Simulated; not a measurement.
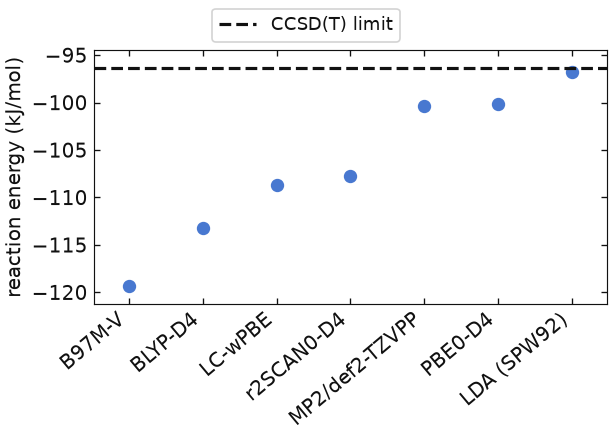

Electronic reaction energy of CH₅GaS ([CH3][GaH][SH]) + HF (F) → GaH₂SF ([F][GaH][SH]) + CH₄ (C) (SMILES in brackets) at several levels (functionals in def2-TZVPP unless a basis is named), isolated molecules at PBE0-D4 triple-zeta geometries, minima by their frequencies, no zero-point or thermal terms. The line is frozen-core CCSD(T) at the basis limit (MP2 extrapolated from triple and quadruple zeta, plus CCSD(T) less MP2 in a smaller set). No dispersion term is added to LC-wPBE. The distance of MP2/def2-TZVPP to the limit includes basis error. The limit lies 5.7 kJ/mol from CCSD(T)/def2-TZVPP, so the line itself is uncertain by a part of that.

Question: What range do the values span, the line included?

Answer: From −119.4 kJ/mol (B97M-V) to −96.3 kJ/mol (CCSD(T) limit).

Question: Which level comes closest to the line (CCSD(T) limit), and which misses most?

Answer: Closest LDA (SPW92) (−96.8 kJ/mol), against −96.3 kJ/mol; farthest B97M-V (−119.4 kJ/mol).

Caveats: no scalar relativity up to krypton; outer-core shells are correlated without core-valence functions, which makes the correlated values less sure.
